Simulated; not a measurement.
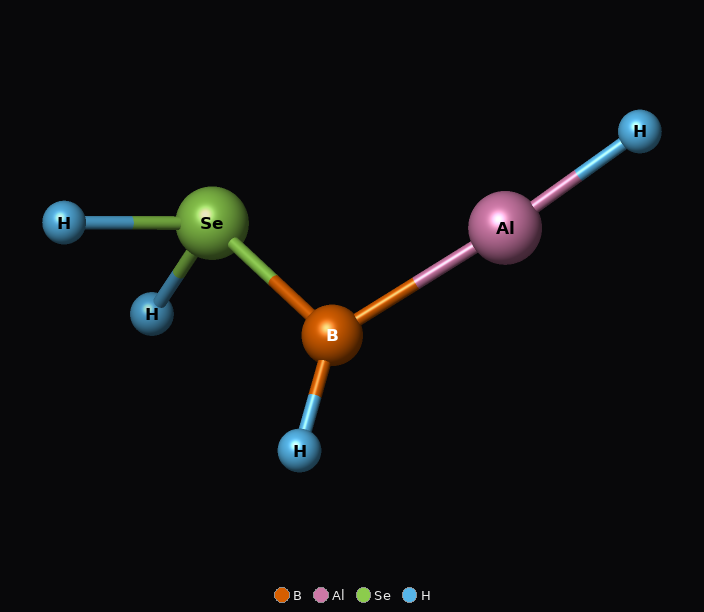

The computed structure is the end point of a PBE-D4/def2-SVP optimisation. No frequency run is at hand to confirm it as a minimum. Level of theory: RKS PBE-D4/def2-SVP.

### What is the dispersion correction?

−14.5 kJ/mol.

### What is the dipole moment?

1.60 D.

Cost: the run behind this (7 atoms in its input) needed 39 s of wall time on 2 threads of Intel Xeon 6975P-C. The host was shared with other jobs. The program was a development build.
